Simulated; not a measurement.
# I(V) of Ir(111) / 3.5 Å vacuum / Pt(111), part 2 of 2

How does Ir(111) / 3.5 Å vacuum / Pt(111) conduct as the bias rises, and where does the voltage fall?

unnamed code; plane-wave DFT, LDA, PAW files; density and current solved under bias between two reservoirs (Landauer), atoms on ideal sites; PAW set soft_1 (the session's first sound run).

So far: Starting point; The bias sweep.

### 2. The bias sweep (continued)

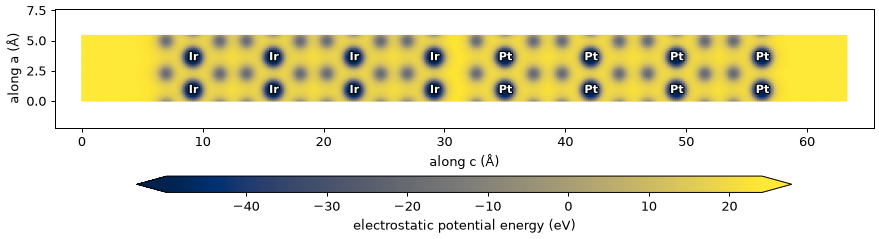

Electrostatic potential energy in the ca plane at fractional y = 0.667, with atoms of Ir and Pt within 0.2 Å of it. With pseudopotentials it is smooth inside the atoms' cores, unlike the true potential.

The biased cycles converged, and the potential of a lead differs from one period to the next by at most 55 meV, more than the few hundredths of an eV wanted.

By hand: at 1.6 V the transmission averages 0.376 per spin between −V/2 and V/2, so I ≈ G0 T V = 7.748×10⁻⁵ S × 0.376 × 1.6 V = 4.7e-5 A, against 4.7e-5 A from the program's sum.

### 3. Slope of the curve

This step: plane-wave DFT, LDA, PAW files; density and current solved under bias between two reservoirs (Landauer), differences of the sweep; PAW set soft_1.

Table of dI/dV by differences by bias:

| bias (V) | dI/dV by differences (G0 a cell) |
| --- | --- |
| -1.200 | 0.427 |
| -0.400 | 0.621 |
| 0.400 | 0.397 |
| 1.200 | 0.356 |

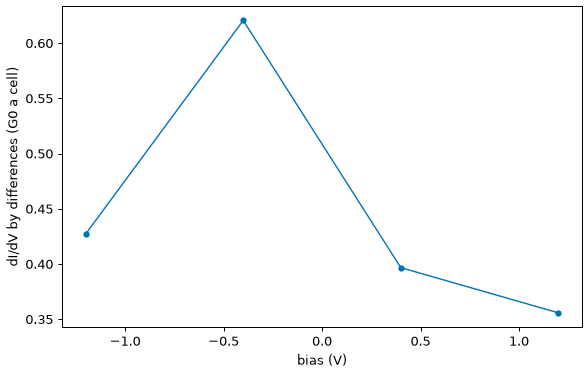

dI/dV by differences against bias.

Rectification, by row:

| \|V\| (V) | I(+V) / \|I(-V)\| |
| --- | --- |
| 0.8 | 0.6393 |
| 1.6 | 0.7182 |

### 4. The same junction, with changed settings: hamiltonian.xc = "revpbe"

The run is repeated with changed settings as a check of sensitivity.

This step: plane-wave DFT, revPBE, PAW files; density and current solved under bias between two reservoirs (Landauer), atoms on ideal sites; changed: hamiltonian.xc = "revpbe"; PAW set soft_1.

Contents of input.yaml:

```yaml
crystal:
  lattice:
    - [2.7148657757, 0.0, 0.0]
    - [-1.3574328878, 2.3511427296, 0.0]
    - [0.0, 0.0, 63.2916317932]
  atoms:
    - { symbol: Ir, position: [0.0, 0.0, 0.1105991393] }
    - { symbol: Ir, position: [0.3333333333, 0.6666666667, 0.145622389] }
    - { symbol: Ir, position: [0.6666666667, 0.3333333333, 0.1806456387] }
    - { symbol: Ir, position: [0.0, 0.0, 0.2156688883] }
    - { symbol: Ir, position: [0.3333333333, 0.6666666667, 0.250692138] }
    - { symbol: Ir, position: [0.6666666667, 0.3333333333, 0.2857153877] }
    - { symbol: Ir, position: [0.0, 0.0, 0.3207386374] }
    - { symbol: Ir, position: [0.3333333333, 0.6666666667, 0.3557618871] }
    - { symbol: Ir, position: [0.6666666667, 0.3333333333, 0.3907851368] }
    - { symbol: Ir, position: [0.0, 0.0, 0.4258083865] }
    - { symbol: Ir, position: [0.3333333333, 0.6666666667, 0.4608316362] }
    - { symbol: Pt, position: [0.0, 0.0, 0.5161312058] }
    - { symbol: Pt, position: [0.3333333333, 0.6666666667, 0.5534581713] }
    - { symbol: Pt, position: [0.6666666667, 0.3333333333, 0.5907851368] }
    - { symbol: Pt, position: [0.0, 0.0, 0.6281121023] }
    - { symbol: Pt, position: [0.3333333333, 0.6666666667, 0.6654390678] }
    - { symbol: Pt, position: [0.6666666667, 0.3333333333, 0.7027660333] }
    - { symbol: Pt, position: [0.0, 0.0, 0.7400929988] }
    - { symbol: Pt, position: [0.3333333333, 0.6666666667, 0.7774199642] }
    - { symbol: Pt, position: [0.6666666667, 0.3333333333, 0.8147469297] }
    - { symbol: Pt, position: [0.0, 0.0, 0.8520738952] }
    - { symbol: Pt, position: [0.3333333333, 0.6666666667, 0.8894008607] }
kpoints:
  mp_grid: { grid: [8, 8, 1] }
hamiltonian:
  xc: revpbe
  pseudopotentials: { kind: paw, paw: { folder: soft_1 } }
scf:
  occupations: { method: fermi_dirac, width: 0.1 }
  max_iter: 80
output:
  current_voltage:
    leads: [[4, 5], [15, 16]]
    bias: [0.8, -0.8, 1.6, -1.6]
    kmesh: [18, 18]
    de: 0.036
    electrode_ends: [10, 11]
  write_potential: true
  write_density: true
  volumetric_format: npy
```

Run with:

```console
dft run input.yaml --threads 4 --pin off --max-ram 15360MiB --backend cpu --events-out ev --progress --plain --runs-dir out
```

Numbers of over 12 decimals in the logs are rounded to 6 here.

Log:

```text
[...]
Crystal: 22 atoms, lattice volume = 403.993 Å³
Basis set: ecut = 420 eV, 7993 PW (Γ)
Bands: 231, of which v1, the nominal top of the filled ones, is band 193 counted from 1 (192 counted from 0)
Symmetry: 6 space group operations
[...]
k-points: 10 of 64 (time reversal used)
[...]
SCF iter   1: F=—  HF=-269306.950655 eV  |F-HF|=—  |Δ(HF+E_count)|=         —  Δρ=1.59e-1  dr2=2.11e4  ethr=3.10e-3  ⟨swp⟩=6.6  Hψ=8634  notcnv=0  defer=49
[...]
SCF iter  13: F=-269288.494988 eV  HF=-269288.494988 eV  |F-HF|=5.05e-8  |Δ(HF+E_count)|=   6.98e-9  Δρ=1.78e-6  dr2=5.48e-8  ethr=2.60e-11  ⟨swp⟩=12.7  Hψ=7665  notcnv=0
SCF 1 converged in 13 iterations: F = -269288.494988 eV  dr2 = 5.48e-8
[...]
bias +0 V, iteration  1: dr2 1.39e-1 eV, mean Fermi level 18.4417 eV
bias +0 V, iteration  2: dr2 2.85e-3 eV, mean Fermi level 18.4424 eV
bias +0 V, iteration  3: dr2 1.39e-3 eV, mean Fermi level 18.4426 eV
bias +0 V, iteration  4: dr2 2.07e-4 eV, mean Fermi level 18.4429 eV
bias +0 V, iteration  5: dr2 5.10e-5 eV, mean Fermi level 18.4432 eV
bias +0 V, iteration  6: dr2 5.89e-6 eV, mean Fermi level 18.4432 eV
bias +0 V, iteration  7: dr2 5.79e-7 eV, mean Fermi level 18.4432 eV
bias +0 V, iteration  8: dr2 1.61e-7 eV, mean Fermi level 18.4432 eV
bias +0 V, iteration  9: dr2 2.56e-8 eV, mean Fermi level 18.4432 eV
bias +0.8 V, iteration  1: dr2 3.55e3 eV, mean Fermi level 18.5095 eV
bias +0.8 V, iteration  2: dr2 6.90e2 eV, mean Fermi level 18.4921 eV
bias +0.8 V, iteration  3: dr2 7.17e0 eV, mean Fermi level 18.4473 eV
bias +0.8 V, iteration  4: dr2 5.83e-2 eV, mean Fermi level 18.4548 eV
bias +0.8 V, iteration  5: dr2 4.90e-3 eV, mean Fermi level 18.4567 eV
bias +0.8 V, iteration  6: dr2 2.67e-4 eV, mean Fermi level 18.4570 eV
bias +0.8 V, iteration  7: dr2 1.18e-4 eV, mean Fermi level 18.4568 eV
bias +0.8 V, iteration  8: dr2 2.43e-6 eV, mean Fermi level 18.4567 eV
bias +0.8 V, iteration  9: dr2 1.61e-6 eV, mean Fermi level 18.4567 eV
bias +0.8 V, iteration 10: dr2 7.27e-8 eV, mean Fermi level 18.4567 eV
bias -0.8 V, iteration  1: dr2 1.68e1 eV, mean Fermi level 18.4377 eV
bias -0.8 V, iteration  2: dr2 1.77e0 eV, mean Fermi level 18.4358 eV
bias -0.8 V, iteration  3: dr2 2.67e-2 eV, mean Fermi level 18.4369 eV
bias -0.8 V, iteration  4: dr2 2.25e-3 eV, mean Fermi level 18.4371 eV
bias -0.8 V, iteration  5: dr2 1.36e-3 eV, mean Fermi level 18.4357 eV
bias -0.8 V, iteration  6: dr2 2.80e-4 eV, mean Fermi level 18.4359 eV
bias -0.8 V, iteration  7: dr2 5.57e-5 eV, mean Fermi level 18.4360 eV
bias -0.8 V, iteration  8: dr2 1.21e-6 eV, mean Fermi level 18.4360 eV
bias -0.8 V, iteration  9: dr2 7.40e-7 eV, mean Fermi level 18.4360 eV
bias -0.8 V, iteration 10: dr2 3.56e-7 eV, mean Fermi level 18.4360 eV
bias -0.8 V, iteration 11: dr2 9.37e-9 eV, mean Fermi level 18.4360 eV
bias +1.6 V, iteration  1: dr2 9.52e1 eV, mean Fermi level 18.4854 eV
bias +1.6 V, iteration  2: dr2 8.92e1 eV, mean Fermi level 18.4713 eV
bias +1.6 V, iteration  3: dr2 9.66e0 eV, mean Fermi level 18.4780 eV
bias +1.6 V, iteration  4: dr2 1.23e-1 eV, mean Fermi level 18.4783 eV
bias +1.6 V, iteration  5: dr2 1.33e-2 eV, mean Fermi level 18.4785 eV
bias +1.6 V, iteration  6: dr2 1.07e-2 eV, mean Fermi level 18.4778 eV
bias +1.6 V, iteration  7: dr2 7.00e-3 eV, mean Fermi level 18.4767 eV
bias +1.6 V, iteration  8: dr2 2.02e-3 eV, mean Fermi level 18.4767 eV
bias +1.6 V, iteration  9: dr2 1.19e-3 eV, mean Fermi level 18.4771 eV
bias +1.6 V, iteration 10: dr2 4.00e-5 eV, mean Fermi level 18.4772 eV
[...]
bias -1.6 V, iteration  4: dr2 4.34e-1 eV, mean Fermi level 18.4389 eV
bias -1.6 V, iteration  5: dr2 7.16e-2 eV, mean Fermi level 18.4397 eV
bias -1.6 V, iteration  6: dr2 5.16e-2 eV, mean Fermi level 18.4344 eV
bias -1.6 V, iteration  7: dr2 5.13e-3 eV, mean Fermi level 18.4357 eV
bias -1.6 V, iteration  8: dr2 2.56e-4 eV, mean Fermi level 18.4368 eV
bias -1.6 V, iteration  9: dr2 1.04e-4 eV, mean Fermi level 18.4363 eV
bias -1.6 V, iteration 10: dr2 7.28e-4 eV, mean Fermi level 18.4357 eV
bias -1.6 V, iteration 11: dr2 2.49e-5 eV, mean Fermi level 18.4361 eV
bias -1.6 V, iteration 12: dr2 1.10e-6 eV, mean Fermi level 18.4362 eV
bias -1.6 V, iteration 13: dr2 2.24e-7 eV, mean Fermi level 18.4362 eV
bias -1.6 V, iteration 14: dr2 1.59e-7 eV, mean Fermi level 18.4362 eV
bias -1.6 V, iteration 15: dr2 3.93e-8 eV, mean Fermi level 18.4362 eV
transmission: 134 of 1332 steps passed
transmission: 269 of 1332 steps passed
[...]
transmission: 1332 of 1332 steps passed
[...]
SCF converged after 13 iterations
Free energy (F): -269288.494988 eV
[...]
Internal energy: -269287.390807 eV  (E = F + TS)
E sigma→0 (E₀):  -269287.942898 eV
Entropy (-TS):   -1.104181 eV (-50.190 meV/atom)
Fermi energy:    18.439836 eV
[...]
--- Band table (eV; the first three rows and the last of 10) ---
  k-point 0: bands = [... 189 lower, 17.2097, 17.2381, 17.2381, 17.3806, 17.3806, 17.4500, 17.4500, 17.4790, ... 34 higher]
  k-point 1: bands = [... 189 lower, 17.0761, 17.0984, 17.2207, 17.3111, 17.3485, 17.4156, 17.4393, 17.5481, ... 34 higher]
  k-point 2: bands = [... 189 lower, 17.2874, 17.3182, 17.4684, 17.4723, 17.4856, 17.6598, 17.6754, 17.8340, ... 34 higher]
  k-point 9: bands = [... 189 lower, 18.5433, 18.5696, 18.7744, 18.8607, 18.9527, 19.1150, 19.1302, 19.2815, ... 34 higher]
--- Current–voltage curve ---
[...]
electrodes : end at 29.17 and 32.67 Å
  density    : 252 bands, filled at a thermal energy of 1.000e-1 eV; current at 300 K
[...]
-0.8    -3.8111e-5          -3.7727e-5           -3.8137e-5       4.9698e-7     -0.610          -9.18e-3           34.1   11
[...]
-1.6    -6.4495e-5          -6.5614e-5           -6.4520e-5       4.9783e-8     -1.298          -1.99e-2           37.9   15
  At 0 V the conductance is 3.6005e-5 S, 5.6408e14 S/m².
```

The job ended after 15 min (4 threads of Arm Neoverse V1, shared host; peak memory 2.5 GiB; 51 min of CPU time).

This step gave:

| Property | Result |
| --- | --- |
| free energy | -269288.4950 eV |
| energy at zero smearing | -269287.9429 eV |
| Fermi energy | 18.44 eV |
| conductance at 0 V | 5.64e14 S/m² |
| conductance at 0 V per cell | 0.4647 G₀ |
| current at 0.8 V | 2.44e-5 A |
| voltage drop at 0.8 V | 0.6958 V |
| current at -0.8 V | -3.81e-5 A |
| voltage drop at -0.8 V | -0.6104 V |
| current at 1.6 V | 4.62e-5 A |
| current at -1.6 V | -6.45e-5 A |
| voltage drop at -1.6 V | -1.298 V |
| I/V at the lowest positive bias, per cell | 0.3933 G₀ |

Cell area 6.383 Å². The current through one cell, I by bias:

| bias (V) | current through one cell, I (μA) |
| --- | --- |
| -1.60 | -64.5 |
| -0.80 | -38.1 |
| 0.00 | 0 |
| 0.80 | 24.4 |
| 1.60 | 46.2 |

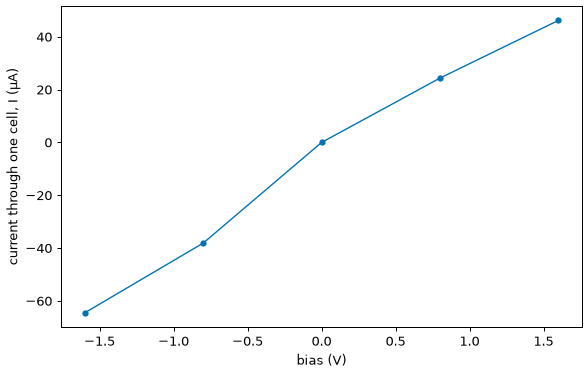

Current through one cell, I against bias.

Curves for up to five of the biases; the window between the two Fermi levels is ±V/2. The transmission per spin, zone mean by energy, zero at the mean Fermi level; read off at these points:

| energy (eV) | 0 V | 0.8 V | -0.8 V | 1.6 V | -1.6 V |
| --- | --- | --- | --- | --- | --- |
| -1.04 | - | - | - | 0.412 | 0.515 |
| -1.00 | - | - | - | 0.376 | 0.514 |
| -0.80 | - | - | - | 0.424 | 0.439 |
| -0.72 | - | - | - | 0.438 | 0.477 |
| -0.65 | - | 0.473 | 0.701 | 0.426 | 0.540 |
| -0.60 | - | 0.483 | 0.692 | 0.415 | 0.567 |
| -0.54 | - | 0.499 | 0.633 | 0.400 | 0.654 |
| -0.40 | - | 0.476 | 0.622 | 0.413 | 0.627 |
| -0.20 | 0.557 | 0.430 | 0.712 | 0.351 | 0.617 |
| -0.14 | 0.526 | 0.432 | 0.736 | 0.350 | 0.607 |
| 0.00 | 0.463 | 0.440 | 0.660 | 0.359 | 0.582 |
| 0.20 | 0.436 | 0.320 | 0.531 | 0.359 | 0.552 |
| 0.40 | - | 0.370 | 0.414 | 0.321 | 0.413 |
| 0.50 | - | 0.391 | 0.388 | 0.332 | 0.372 |
| 0.60 | - | 0.378 | 0.380 | 0.361 | 0.358 |
| 0.80 | - | - | - | 0.394 | 0.341 |
| 1.00 | - | - | - | 0.400 | 0.330 |

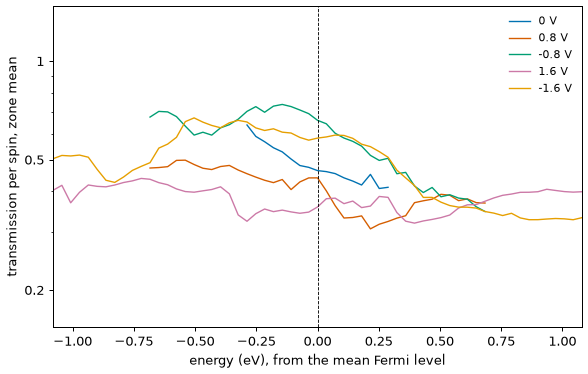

Transmission per spin, zone mean, plotted against energy.

Table of open channels of the leads at 0 V, zone mean by energy, zero at the Fermi level:

| energy (eV) | channels left | channels right |
| --- | --- | --- |
| -0.288 | 1.45 | 1.83 |
| -0.252 | 1.45 | 1.76 |
| -0.216 | 1.45 | 1.75 |
| -0.180 | 1.41 | 1.68 |
| -0.144 | 1.41 | 1.70 |
| -0.108 | 1.41 | 1.63 |
| -0.072 | 1.45 | 1.50 |
| -0.036 | 1.52 | 1.46 |
| 0.000 | 1.56 | 1.43 |
| 0.036 | 1.65 | 1.37 |
| 0.072 | 1.69 | 1.26 |
| 0.108 | 1.65 | 1.13 |
| 0.144 | 1.73 | 1.02 |
| 0.180 | 1.80 | 1.02 |
| 0.216 | 1.84 | 1.04 |
| 0.252 | 1.78 | 1.06 |
| 0.288 | 1.71 | 1.06 |

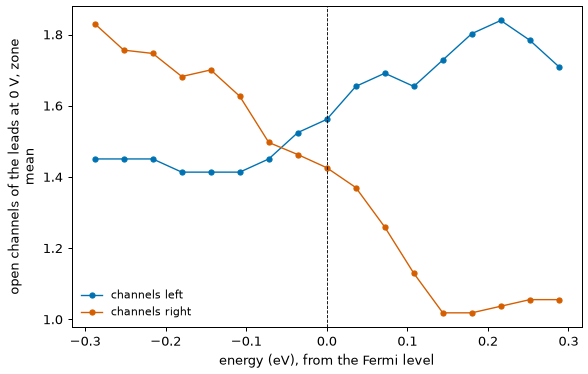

Open channels of the leads at 0 V, zone mean against energy.

The Hartree potential energy less that at 0 V, planar mean (0.8 V) oscillates, so the rows of the table below give means over windows of 5 Å about each position, cut where the curve ends. Its maxima inside the range that stand out by 2 % of the span (Å: eV): 6.3: 0.415, 15.9: 0.403, 18.2: 0.394, 20.3: 0.375, 22.6: 0.376, 24.7: 0.371, 26.9: 0.358, 33.6: -0.293, 36.3: -0.324, 38.5: -0.321, 40.8: -0.324, 43.3: -0.331, 45.7: -0.340, 47.9: -0.355. Its minima: 15.0: 0.382, 17.0: 0.365, 19.2: 0.350, 21.6: 0.340, 23.9: 0.333, 25.7: 0.321, 32.7: -0.322, 35.1: -0.358, 37.4: -0.354, 39.6: -0.365, 42.0: -0.366, 44.5: -0.377, 46.8: -0.383, 57.0: -0.388.

Table of Hartree potential energy less that at 0 V, planar mean by z; means over each step:

| z (Å) | 0.8 V (eV) | -0.8 V (eV) | 1.6 V (eV) | -1.6 V (eV) |
| --- | --- | --- | --- | --- |
| 0 | 0.106 | -0.110 | 0.224 | -0.204 |
| 5 | 0.350 | -0.349 | 0.709 | -0.683 |
| 10 | 0.410 | -0.401 | 0.829 | -0.796 |
| 15 | 0.390 | -0.372 | 0.787 | -0.749 |
| 20 | 0.362 | -0.327 | 0.726 | -0.687 |
| 25 | 0.344 | -0.299 | 0.683 | -0.644 |
| 30 | 0.108 | -0.104 | 0.169 | -0.266 |
| 35 | -0.329 | 0.286 | -0.675 | 0.583 |
| 40 | -0.341 | 0.292 | -0.689 | 0.628 |
| 45 | -0.354 | 0.334 | -0.704 | 0.688 |
| 50 | -0.374 | 0.375 | -0.740 | 0.764 |
| 55 | -0.385 | 0.391 | -0.762 | 0.791 |
| 60 | -0.229 | 0.227 | -0.442 | 0.466 |

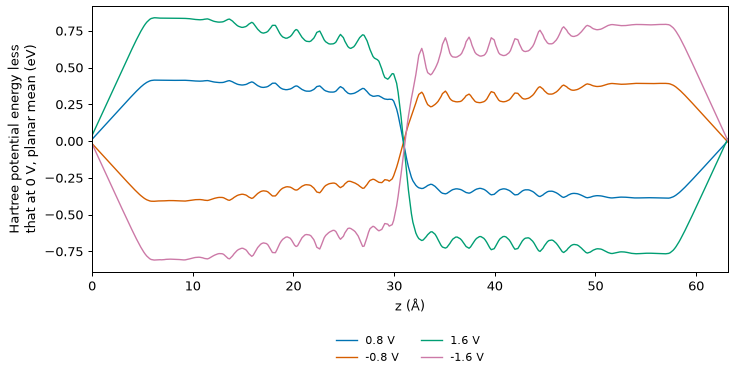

Hartree potential energy less that at 0 V, planar mean, plotted against z.

With the changed settings the conductance at 0 V moves by -1.8 % from the earlier run's 5.7e14 S/m².

### 5. Outcome

```
conductance at 0 V        : 5.7e14 S/m²
current density at -1.6 V : -1.02e15 A/m²
current density at -0.8 V : -6.03e14 A/m²
current density at 0.8 V  : 3.85e14 A/m²
current density at 1.6 V  : 7.31e14 A/m²
voltage drop at 1.6 V     : 1.39 V
```

The junction passes 7.3e14 A/m² at 1.6 V and has a conductance of 5.7e14 S/m² at 0 V. With 0.47 G0 per surface cell the junction passes 33 % of the leads' 1.4 channels, far from deep tunnelling. 87.2 % of the bias falls between the cuts in the two leads at 1.6 V, the rest at the reservoirs. From 0.8 to 1.6 V in size, I/V changes by a factor of 0.95 on the positive branch (near linear) and 0.84 on the negative one (sublinear). At ±1.6 V the current is 1.4 times larger when the upper lead has the higher Fermi level, and the half mesh gives the same sense (1.5). The leads' potential fails to repeat by up to 55 meV, more than the few hundredths of an eV wanted. On every other k-point the current differs by up to 7.8 % (at 1.6 V), a sign, though no proof, that the mesh serves. Spin-orbit coupling is left out, which matters for Ir and Pt. Pt(111) is compressed by 2.1 % in plane to fit Ir(111), at its own atomic volume.

[Logs are printed without paths, hosts, clocks, repeated set-up lines and the standing remarks that a program may print on its own settings, such as how far it seeks lower states.]

[Hosts, paths, dates, database ids (printed as entryN), source tags and the programs' standing remarks are cut or masked in the printed files.]
